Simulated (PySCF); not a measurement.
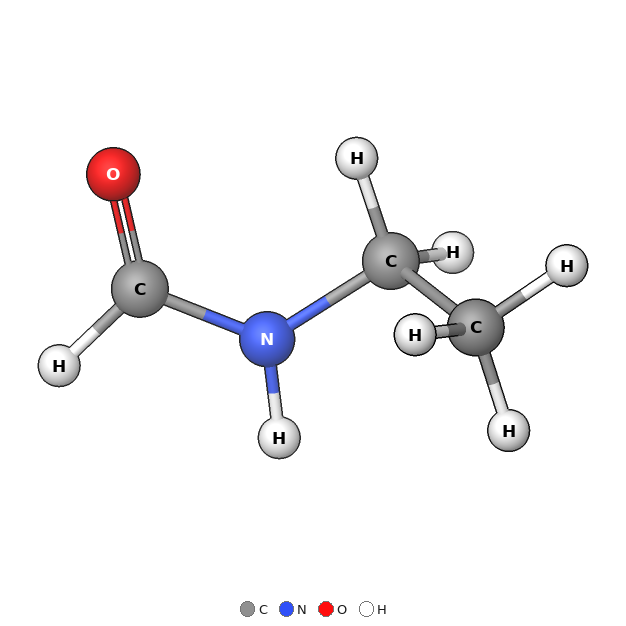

The geometry was computed by an optimisation with GFN2-xTB. No frequency run is at hand to confirm it as a minimum. Method: B3LYP/pcJ-1, gas phase (PySCF 2.14.0).

Computed properties:

The species is C₃H₇NO (`CCNC=O`).
- dipole moment: 3.95 D
- HOMO energy (Kohn–Sham orbital): −7.11 eV
- LUMO energy (Kohn–Sham orbital): 0.61 eV
- HOMO–LUMO gap: 7.72 eV

Timing: the B3LYP/pcJ-1 indirect spin-spin coupling run behind this (12 atoms in its input) needed 18 s of wall time on one thread (processor not recorded).
